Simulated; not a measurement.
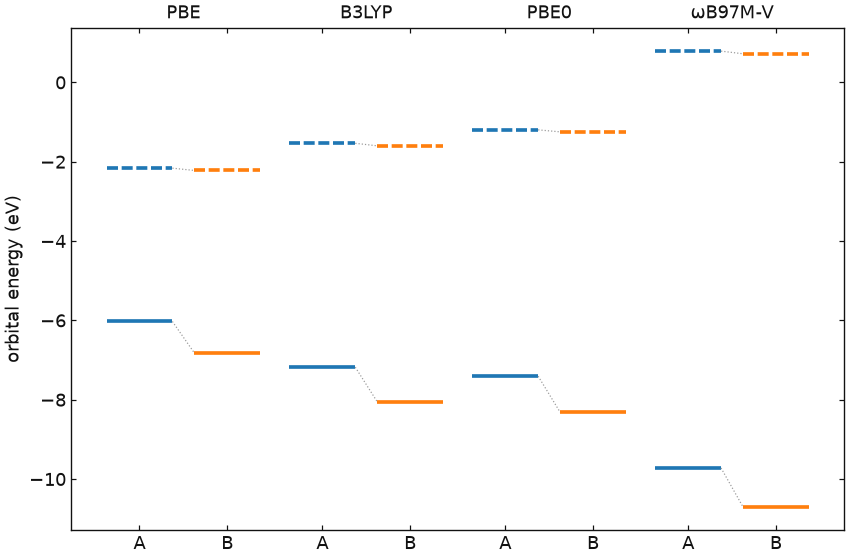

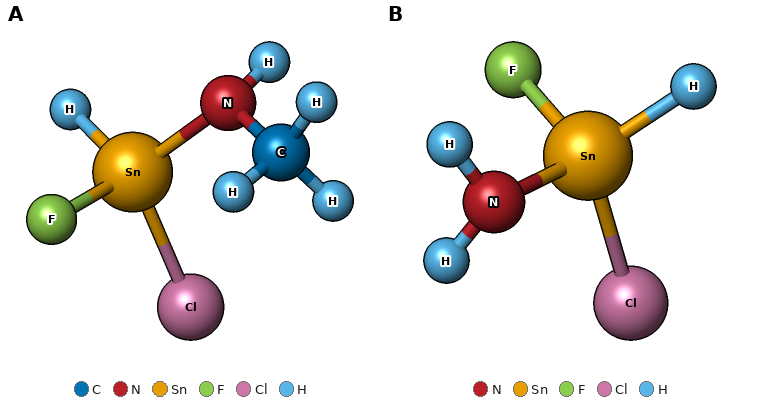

One change: A, CH₅ClFNSn (SMILES C[NH][Sn@H]([F])[Cl]), becomes B, SnNH₃ClF (SMILES [NH2][Sn@H]([F])[Cl]). CH₃ on N is replaced by H. HOMO (solid) and LUMO (dashed) computed in def2-TZVPP at PBE0-D4/def2-TZVP geometries, both minima by their frequencies, gas phase. Empty levels above zero depend strongly on the basis.

> What does the change do to HOMO and LUMO?

PBE: the HOMO falls by 0.79 eV, the LUMO falls by 0.06 eV, and the separation goes from 3.87 to 4.60 eV. B3LYP: the HOMO falls by 0.87 eV, the LUMO falls by 0.06 eV, and the separation goes from 5.64 to 6.45 eV. PBE0: the HOMO falls by 0.91 eV, the LUMO falls by 0.05 eV, and the separation goes from 6.21 to 7.07 eV. ωB97M-V: the HOMO falls by 0.98 eV, the LUMO falls by 0.07 eV, and the separation goes from 10.51 to 11.42 eV.

> Do the functionals agree on the effect?

They agree on the direction for both levels; the HOMO shift lies between −0.98 and −0.79 eV and the LUMO shift between −0.07 and −0.05 eV, while the separations themselves differ by up to 6.8 eV between functionals.

Note: core potentials past krypton; spin-orbit coupling is left out, and with Sn it can shift these values; one conformer of each flexible molecule.
